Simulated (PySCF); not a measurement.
# C2H4F2: geometry relaxation

C2H4F2, SMILES FCCF, computed with PBE0-D3(BJ)/def2-SVP geometry optimisation from a GFN2-xTB Hessian, gas phase (PySCF 2.14.0).

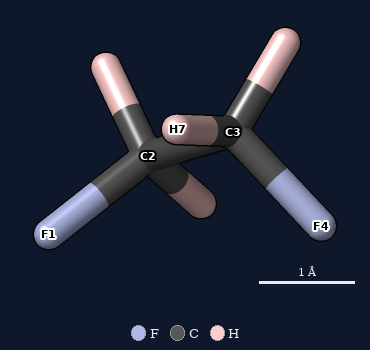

The input geometry (stick view, seen at a tilt; atoms are numbered from 1 in the order of the input).

### Key numbers

```tsv
quantity	value
outcome	converged
total energy	−277.791991 hartree
hardware	1 CPU thread, shared host
wall time	8 s
peak memory	0.31 GiB
```

### The input
```
{"job": {"kind": "geom", "xc": "PBE0", "basis": "def2-SVP", "d3": "d3bj", "grid": 1, "maxiter": 40}, "charge": 0, "multiplicity": 1}
F     -1.256809    -0.892468     0.844649
C     -0.751577    -0.053942    -0.114105
C      0.741267     0.162902     0.087195
F      1.464637    -0.833468    -0.514079
H     -0.947799    -0.518200    -1.085339
H     -1.292613     0.892456    -0.021145
H      0.994204     0.148597     1.151722
H      1.057747     1.103535    -0.373464
```

The first line tells a small driver script what to run in PySCF; the rest is the geometry in Å.

Run as:
```bash
OMP_NUM_THREADS=1 python <driver script> task.json out
```

### The program's output
```
step      E/eV     max force
  0     -7559.04586   0.8291
  1     -7559.09483   0.3910
  2     -7559.09906   0.1075
  3     -7559.10368   0.2271
  4     -7559.10501   0.0499
  5     -7559.10511   0.0063
```

### Trajectory as extended XYZ (Å, eV, eV/Å), 6 frames, from step=0 to step=5
```
8
Properties=species:S:1:pos:R:3:forces:R:3 step=0 energy=-7559.04586
F    -1.2568   -0.8925    0.8446    0.0410  -0.2040   0.1440
C    -0.7516   -0.0539   -0.1141    0.4110  -0.1680   0.7000
C     0.7413    0.1629    0.0872   -0.3330  -0.5050  -0.5670
F     1.4646   -0.8335   -0.5141    0.0110  -0.2540  -0.0600
H    -0.9478   -0.5182   -1.0853    0.1030   0.1280  -0.3950
H    -1.2926    0.8925   -0.0211   -0.0550   0.3660  -0.1560
H     0.9942    0.1486    1.1517   -0.1440   0.2390   0.3240
H     1.0577    1.1035   -0.3735   -0.0340   0.3980   0.0100
8
Properties=species:S:1:pos:R:3:forces:R:3 step=1 energy=-7559.09483
F    -1.2176   -1.0065    0.7859    0.1310   0.2560  -0.2310
C    -0.7440   -0.0605   -0.0926   -0.0650  -0.1890  -0.3160
C     0.7363    0.1473    0.0703    0.0900  -0.0400   0.3610
F     1.4489   -0.9237   -0.4161   -0.1860   0.2660   0.1270
H    -0.9471   -0.3931   -1.1381   -0.0120   0.0720   0.3830
H    -1.2734    0.8980    0.0801    0.0680  -0.1360   0.0280
H     0.9640    0.2812    1.1544    0.0090  -0.0780  -0.3830
H     1.0420    1.0667   -0.4685   -0.0350  -0.1520   0.0290
8
Properties=species:S:1:pos:R:3:forces:R:3 step=2 energy=-7559.09906
F    -1.2234   -0.9637    0.8097   -0.0340  -0.0860   0.0340
C    -0.7419   -0.0632   -0.0970    0.0150   0.0950  -0.0480
C     0.7348    0.1458    0.0751   -0.0360   0.0960   0.0130
F     1.4471   -0.8929   -0.4539    0.0480  -0.0830  -0.0030
H    -0.9419   -0.4338   -1.1163   -0.0140   0.0010  -0.0310
H    -1.2684    0.8991    0.0350    0.0050  -0.0090   0.0410
H     0.9682    0.2349    1.1494    0.0120   0.0130   0.0290
H     1.0347    1.0833   -0.4266    0.0040  -0.0280  -0.0350
8
Properties=species:S:1:pos:R:3:forces:R:3 step=3 energy=-7559.10368
F    -1.2105   -1.0110    0.7644    0.0200   0.0290  -0.0290
C    -0.7425   -0.0585   -0.1025   -0.0010  -0.0240   0.2250
C     0.7341    0.1521    0.0783    0.0180  -0.1080  -0.1990
F     1.4437   -0.9217   -0.3936   -0.0350   0.0280   0.0230
H    -0.9559   -0.3854   -1.1332    0.0110   0.0430  -0.0540
H    -1.2712    0.8919    0.0973    0.0150  -0.0210  -0.0630
H     0.9696    0.2877    1.1465   -0.0220   0.0540   0.0330
H     1.0418    1.0544   -0.4818   -0.0060  -0.0020   0.0640
8
Properties=species:S:1:pos:R:3:forces:R:3 step=4 energy=-7559.10501
F    -1.2088   -1.0143    0.7651    0.0040   0.0210  -0.0140
C    -0.7419   -0.0606   -0.0978   -0.0130  -0.0230  -0.0350
C     0.7341    0.1485    0.0749    0.0170  -0.0080   0.0400
F     1.4424   -0.9253   -0.3930   -0.0130   0.0170   0.0100
H    -0.9547   -0.3782   -1.1348    0.0020   0.0120   0.0480
H    -1.2690    0.8909    0.0957    0.0020  -0.0020   0.0010
H     0.9670    0.2946    1.1453   -0.0020  -0.0090  -0.0490
H     1.0399    1.0537   -0.4800    0.0040  -0.0080  -0.0010
8
Properties=species:S:1:pos:R:3:forces:R:3 step=5 energy=-7559.10511
F    -1.2094   -1.0124    0.7660   -0.0020   0.0030   0.0030
C    -0.7419   -0.0606   -0.0980    0.0030  -0.0010  -0.0020
C     0.7342    0.1485    0.0751   -0.0020  -0.0040   0.0030
F     1.4426   -0.9237   -0.3945   -0.0020  -0.0060   0.0000
H    -0.9544   -0.3800   -1.1330   -0.0030   0.0030   0.0010
H    -1.2693    0.8908    0.0935    0.0010   0.0060   0.0010
H     0.9672    0.2922    1.1444    0.0020   0.0010  -0.0020
H     1.0401    1.0545   -0.4779    0.0030  -0.0010  -0.0050
```

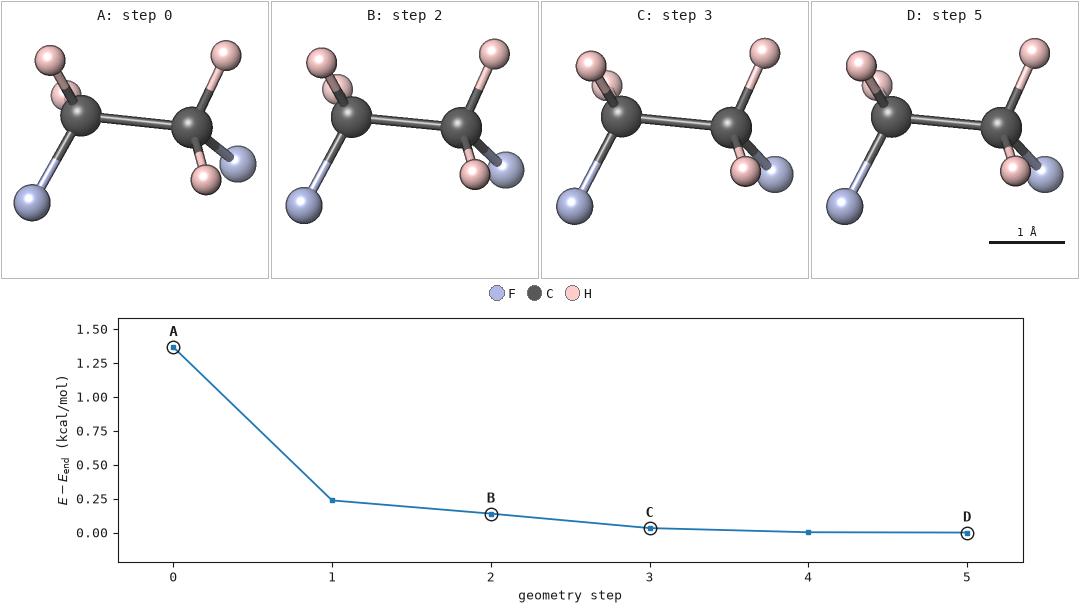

Frames of the relaxation (ball-and-stick view, seen at a tilt) above the curves, on which the letters mark them (steps are counted from 0).

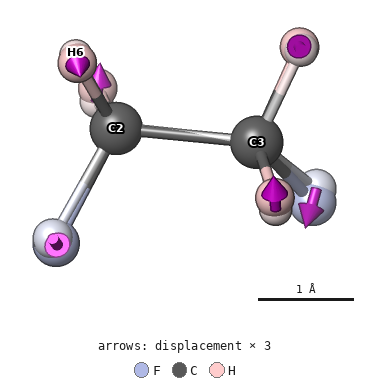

Start (faint) and end (solid) with the displacements as pink arrows, magnified 3 times (ball-and-stick view, seen at a tilt). The two geometries are laid on each other by the best rigid fit. The largest moves after the best rigid fit, 0.15 Å, are those of F1, F4 and H5. Largest moves by element: F 0.15 Å, H 0.15 Å, C 0.02 Å. Among the contacts that change: C2–C3 1.522 → 1.501 Å, C2–H5 1.094 → 1.104 Å. Among the angles that change: H5–C2–H6 110.7° → 108.7°. Over 5 geometry steps the energy falls by 1.37 kcal/mol. The largest force component goes from 0.7 to 0.006 eV/Å. (Atoms are counted from 1 in the order of the input.)

Hardware used: one thread of Arm Neoverse V1. The machine was shared with other jobs.
